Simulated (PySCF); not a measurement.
# N₂: excited-state relaxation, vibronic structure

Aim: compute the excited-state relaxation, vibronic structure of N₂ (`N#N`).

Computed with PySCF 2.14.0 and routines of our own; the level stands in each step. Atoms count from 0.

## Step 1: The system as given

2 atoms, charge 0, multiplicity 1; geometry from: GFN2-xTB.

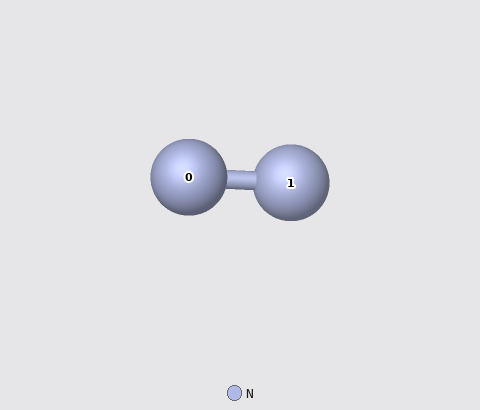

The starting geometry (nitrogen light blue).

## Step 2: Relaxing the molecule at PBE/def2-TZVP

Job settings and geometry (Å):

```
{"job": {"xc": "PBE", "basis": "def2-TZVP", "grid": 1, "kind": "geom"}, "charge": 0, "multiplicity": 1}
N      0.550487    -0.002118    -0.003770
N     -0.547730     0.003387    -0.010379
```

Run with:

```bash
> OMP_NUM_THREADS=1 python excited_run.py task.json out
```

The driver reads the jobs from task.json and runs them one after another.

Log:

```text
step   0  E = -109.45193764  max force = 0.013195
step   1  E = -109.45199488  max force = 0.000678
step   2  E = -109.45199501  max force = 0.000118
optimisation converged
```

Run time: 2.5 s. Hardware: 1 thread of Arm Neoverse N1, shared host; peak memory 0.25 GiB.

Step by step:

```csv
step,energy from step 0 (eV),largest force component (eV/Å)
0,0.0000,0.6785
1,-0.0016,0.0349
2,-0.0016,0.0061
```

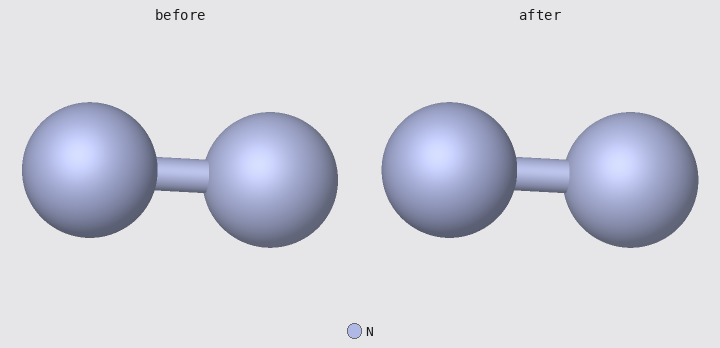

The geometry before (left) and after (right).

The bond:

```csv
bond,before (Å),after (Å),change (Å)
N0–N1,1.098,1.103,+0.005
```

The final coordinates are the input of the step that follows.

```csv
at the end point,value
point group (found at 0.08 Å tolerance),Dinfh
"rotational constants (GHz, main isotopes)","59.342, 59.342"
dipole moment (D),0.00
```

## Step 3: Excited-state relaxation: TDDFT PBE/def2-TZVP

Job settings and geometry (Å):

```
{"job": {"kind": "xopt", "state": "S1", "method": "TDDFT", "freq": true, "xc": "PBE", "basis": "def2-TZVP", "grid": 1}, "charge": 0, "multiplicity": 1}
N      0.552537    -0.002541    -0.003568
N     -0.550311     0.003346    -0.010632
```

With the program's defaults for keys left out, this is: TDDFT PBE/def2-TZVP excited-state geometry optimisation, gas phase.

Log:

```text
final grid: 10240 points
cycle   1  E = -109.4507847924  dE =  1.477e-01  |g| = 9.635e-02  |ddm| = 1.354e+00
cycle   2  E = -109.4519703551  dE = -1.186e-03  |g| = 1.145e-02  |ddm| = 1.325e-01
cycle   3  E = -109.4519939714  dE = -2.362e-05  |g| = 2.424e-03  |ddm| = 2.174e-02
cycle   4  E = -109.4519950104  dE = -1.039e-06  |g| = 4.400e-05  |ddm| = 2.347e-03
cycle   5  E = -109.4519950106  dE = -1.758e-10  |g| = 3.813e-05  |ddm| = 1.019e-04
cycle   6  E = -109.4519950109  dE = -3.168e-10  |g| = 9.658e-07  |ddm| = 2.757e-05
converged SCF energy = -109.4519950109

vertical S1 at the ground-state geometry: 9.0891 eV
step    E(state)/Eh    max force   excitation/eV  root
  0    -109.11170845   0.300165     9.2494      1
  1    -109.14393608   0.130731     7.8446      1
  2    -109.15079758   0.066552     7.2499      1
  3    -109.15367260   0.014293     6.6785      1
  4    -109.15383641   0.002139     6.5298      1
  5    -109.15384108   0.000083     6.5039      1
optimisation converged
vertical emission 6.5039 eV, adiabatic 8.1132 eV, Stokes shift 2.5852 eV, reorganisation 0.9760 (excited) and 1.6092 eV (ground)
zero-point change -0.0541 eV, 0-0 energy 8.0591 eV
frequencies of the excited state (cm-1): 1482
```

It took 29 s on 1 thread of Arm Neoverse N1, shared host; peak memory 0.27 GiB.

In short:

```csv
quantity,value
"vertical absorption, S1",9.09 eV
"adiabatic energy, S1",8.11 eV
"vertical emission, S1",6.50 eV
"Stokes shift, S1",2.59 eV
"geometry moved (RMSD), S1",0.093 Å
```

Bonds of the start that changed most:

```csv
bond,start (Å),end (Å)
N0–N1,1.103,1.288
```

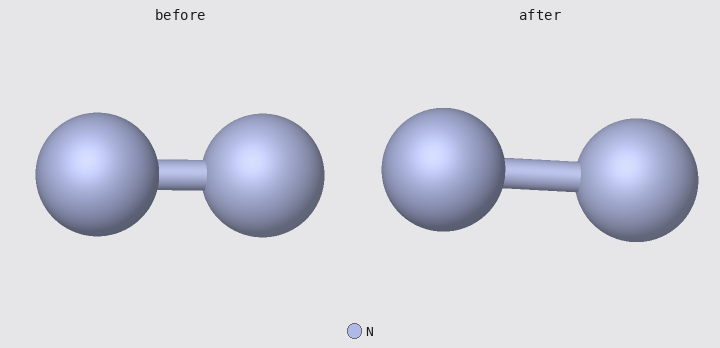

Before and after.

## Step 4: Excited-state relaxation: UKS PBE/def2-TZVP

Job settings and geometry (Å):

```
{"job": {"kind": "xopt", "state": "T1", "method": "UKS", "freq": true, "xc": "PBE", "basis": "def2-TZVP", "grid": 1}, "charge": 0, "multiplicity": 1}
N      0.552537    -0.002541    -0.003568
N     -0.550311     0.003346    -0.010632
```

Method: UKS PBE/def2-TZVP excited-state geometry optimisation, gas phase.

Log:

```text
final grid: 10240 points
cycle   1  E = -109.4507847924  dE =  1.477e-01  |g| = 9.635e-02  |ddm| = 1.354e+00
cycle   2  E = -109.4519703551  dE = -1.186e-03  |g| = 1.145e-02  |ddm| = 1.325e-01
cycle   3  E = -109.4519939714  dE = -2.362e-05  |g| = 2.424e-03  |ddm| = 2.174e-02
cycle   4  E = -109.4519950104  dE = -1.039e-06  |g| = 4.400e-05  |ddm| = 2.347e-03
cycle   5  E = -109.4519950106  dE = -1.758e-10  |g| = 3.813e-05  |ddm| = 1.019e-04
cycle   6  E = -109.4519950109  dE = -3.168e-10  |g| = 9.658e-07  |ddm| = 2.757e-05
converged SCF energy = -109.4519950109

vertical T1 at the ground-state geometry: 7.4808 eV
step    E(state)/Eh    max force   <S^2>
  0    -109.17115716   0.285047    2.0034
  1    -109.19834158   0.021658    2.0041
  2    -109.19853277   0.011041    2.0041
  3    -109.19860288   0.000475    2.0042
  4    -109.19860304   0.000008    2.0042
optimisation converged
vertical emission 6.2824 eV, adiabatic 6.8951 eV, Stokes shift 1.1984 eV, reorganisation 0.5856 (excited) and 0.6127 eV (ground)
zero-point change -0.0348 eV, 0-0 energy 6.8603 eV
frequencies of the excited state (cm-1): 1792
```

It took 16 s on 1 thread of Arm Neoverse N1, shared host; peak memory 0.27 GiB.

From this job:

```csv
quantity,value
"vertical gap at the ground-state geometry, T1",7.48 eV
"adiabatic energy, T1",6.90 eV
"vertical gap at the relaxed geometry, T1",6.28 eV
"difference of the two gaps, T1",1.20 eV
"geometry moved (RMSD), T1",0.052 Å
```

Bonds of the start that changed most:

```csv
bond,start (Å),end (Å)
N0–N1,1.103,1.208
```

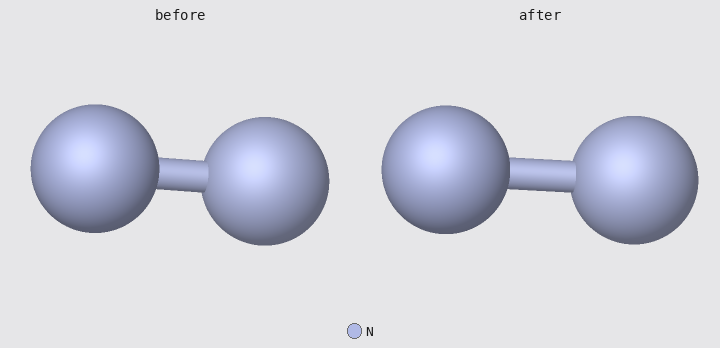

Before and after.

## Step 5: Excited-state relaxation: TDA PBE/def2-TZVP

Job settings and geometry (Å):

```
{"job": {"kind": "xopt", "state": "T1", "method": "TDA", "xc": "PBE", "basis": "def2-TZVP", "grid": 1}, "charge": 0, "multiplicity": 1}
N      0.552537    -0.002541    -0.003568
N     -0.550311     0.003346    -0.010632
```

With the program's defaults for keys left out, this is: TDA PBE/def2-TZVP excited-state geometry optimisation, gas phase.

Log:

```text
final grid: 10240 points
cycle   1  E = -109.4507847924  dE =  1.477e-01  |g| = 9.635e-02  |ddm| = 1.354e+00
cycle   2  E = -109.4519703551  dE = -1.186e-03  |g| = 1.145e-02  |ddm| = 1.325e-01
cycle   3  E = -109.4519939714  dE = -2.362e-05  |g| = 2.424e-03  |ddm| = 2.174e-02
cycle   4  E = -109.4519950104  dE = -1.039e-06  |g| = 4.400e-05  |ddm| = 2.347e-03
cycle   5  E = -109.4519950106  dE = -1.758e-10  |g| = 3.813e-05  |ddm| = 1.019e-04
cycle   6  E = -109.4519950109  dE = -3.168e-10  |g| = 9.658e-07  |ddm| = 2.757e-05
converged SCF energy = -109.4519950109

vertical T1 at the ground-state geometry: 7.4373 eV
step    E(state)/Eh    max force   excitation/eV  root
  0    -109.17271855   0.286683     7.5892      1
  1    -109.20975247   0.156332     6.1686      1
  2    -109.21929265   0.074007     5.4445      1
  3    -109.22266728   0.017571     4.8483      1
  4    -109.22290545   0.002813     4.6726      1
  5    -109.22291287   0.000135     4.6396      1
optimisation converged
vertical emission 4.6396 eV, adiabatic 6.2336 eV, Stokes shift 2.7977 eV, reorganisation 1.2037 (excited) and 1.5940 eV (ground)
```

Run time: 8.2 s. Hardware: 1 thread of Arm Neoverse N1, shared host; peak memory 0.28 GiB.

In short:

```csv
quantity,value
"vertical gap at the ground-state geometry, T1",7.44 eV
"adiabatic energy, T1",6.23 eV
"vertical gap at the relaxed geometry, T1",4.64 eV
"difference of the two gaps, T1",2.80 eV
"geometry moved (RMSD), T1",0.092 Å
```

Bonds of the start that changed most:

```csv
bond,start (Å),end (Å)
N0–N1,1.103,1.287
```

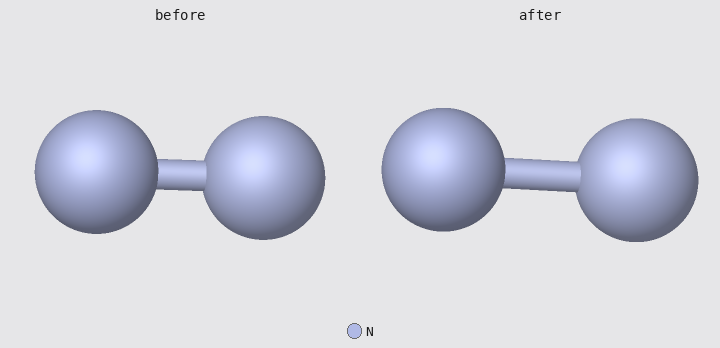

Before and after.

## Step 6: Vibronic structure: TDDFT PBE/def2-TZVP

Job settings and geometry (Å):

```
{"job": {"kind": "vib", "tda": false, "freq": true, "xc": "PBE", "basis": "def2-TZVP", "grid": 1}, "charge": 0, "multiplicity": 1}
N      0.552537    -0.002541    -0.003568
N     -0.550311     0.003346    -0.010632
```

Method: TDDFT PBE/def2-TZVP vertical-gradient vibronic structure (displaced harmonic oscillators, Condon), gas phase.

Log:

```text
final grid: 10240 points
cycle   1  E = -109.4507847924  dE =  1.477e-01  |g| = 9.635e-02  |ddm| = 1.354e+00
cycle   2  E = -109.4519703551  dE = -1.186e-03  |g| = 1.145e-02  |ddm| = 1.325e-01
cycle   3  E = -109.4519939714  dE = -2.362e-05  |g| = 2.424e-03  |ddm| = 2.174e-02
cycle   4  E = -109.4519950104  dE = -1.039e-06  |g| = 4.400e-05  |ddm| = 2.347e-03
cycle   5  E = -109.4519950106  dE = -1.758e-10  |g| = 3.813e-05  |ddm| = 1.019e-04
cycle   6  E = -109.4519950109  dE = -3.168e-10  |g| = 9.658e-07  |ddm| = 2.757e-05
converged SCF energy = -109.4519950109

Singlet excitations (eV, f): 9.089 (0.0000)  9.089 (0.0000)  9.621 (0.0000)  10.038 (0.0000)  10.038 (0.0000)  13.433 (0.1605)

State S1  9.0891 eV  f = 0.00000  H->L 0.99
  relaxed dipole 0.000 D, largest gradient of the excitation energy 0.2609 Eh/bohr
  mode    cm-1        S   lambda/meV  Raman
    1   2353.8    2.1611     630.7   1.000
  reorganisation energy 0.6307 eV, total S 2.161, 0-0 8.4585 eV
  absorption maximum 9.042 eV, width 0.616 eV

State S6  13.4334 eV  f = 0.16049  H-3->L+1 0.98
  relaxed dipole 0.000 D, largest gradient of the excitation energy 0.0869 Eh/bohr
  mode    cm-1        S   lambda/meV  Raman
    1   2353.8    0.2401      70.1   1.000
  reorganisation energy 0.0701 eV, total S 0.240, 0-0 13.3633 eV
  absorption maximum 13.363 eV, width 0.038 eV

State T1  7.4373 eV  f = 0.00000  H->L 0.99
  relaxed dipole 0.000 D, largest gradient of the excitation energy 0.2469 Eh/bohr
  mode    cm-1        S   lambda/meV  Raman
    1   2353.8    1.9358     564.9   1.000
  reorganisation energy 0.5649 eV, total S 1.936, 0-0 6.8724 eV
  absorption maximum 7.457 eV, width 0.615 eV
```

Run time: 2 s. Hardware: 1 thread of Arm Neoverse N1, shared host; peak memory 0.29 GiB.

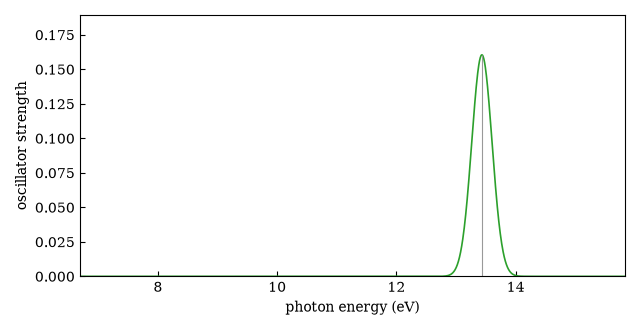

Absorption lines of the singlets. Lines are broadened to a width of 0.40 eV (Gaussian).

## Step 7: Results

| quantity | value |
| --- | --- |
| point group | Dinfh |
| rotational constants (main isotopes) | 59.34, 59.34 GHz |
| vertical absorption, S1 (step 3, TDDFT PBE/def2-TZVP) | 9.09 eV |
| adiabatic energy, S1 (step 3, TDDFT PBE/def2-TZVP) | 8.11 eV |
| vertical emission, S1 (step 3, TDDFT PBE/def2-TZVP) | 6.50 eV |
| Stokes shift, S1 (step 3, TDDFT PBE/def2-TZVP) | 2.59 eV |
| vertical gap at the ground-state geometry, T1 (step 4, UKS PBE/def2-TZVP) | 7.48 eV |
| adiabatic energy, T1 (step 4, UKS PBE/def2-TZVP) | 6.90 eV |
| vertical gap at the relaxed geometry, T1 (step 4, UKS PBE/def2-TZVP) | 6.28 eV |
| difference of the two gaps, T1 (step 4, UKS PBE/def2-TZVP) | 1.20 eV |
| vertical gap at the ground-state geometry, T1 (step 5, TDA PBE/def2-TZVP) | 7.44 eV |
| adiabatic energy, T1 (step 5, TDA PBE/def2-TZVP) | 6.23 eV |
| vertical gap at the relaxed geometry, T1 (step 5, TDA PBE/def2-TZVP) | 4.64 eV |
| difference of the two gaps, T1 (step 5, TDA PBE/def2-TZVP) | 2.80 eV |
| S1: vertical, reorganisation, 0-0, total S (step 6, TDDFT PBE/def2-TZVP, modes from PBE/def2-TZVP) | 9.09, 0.63, 8.46 eV; 2.2 |
| S6: vertical, reorganisation, 0-0, total S (step 6, TDDFT PBE/def2-TZVP, modes from PBE/def2-TZVP) | 13.43, 0.07, 13.36 eV; 0.2 |
| T1: vertical, reorganisation, 0-0, total S (step 6, TDA PBE/def2-TZVP, modes from PBE/def2-TZVP) | 7.44, 0.56, 6.87 eV; 1.9 |

With PBE/def2-TZVP, its start was all but relaxed already: 2 steps gained 1.6 meV. In steps 3, 5 the driver flags a change of the state's leading configuration on relaxing; where it is real, start and end values belong to different states. In step 3 (excited-state relaxation), among the bonds N0–N1 changes most, from 1.103 to 1.288 Å. In step 4 (excited-state relaxation), among the bonds N0–N1 changes most, from 1.103 to 1.208 Å. In step 5 the harmonic model is doubtful. In step 5 (excited-state relaxation), among the bonds N0–N1 changes most, from 1.103 to 1.287 Å. Some states lie very close; unless symmetry makes them partners, their order is unsure. The vibronic model keeps the ground-state modes and shifts them along the gradient alone, so it can miss much of the relaxation that a full optimisation finds. ΔSCF (UKS) and response values aren't on one footing and may follow different states, so their differences aren't method errors alone, and singlets and triplets from the two don't rank.
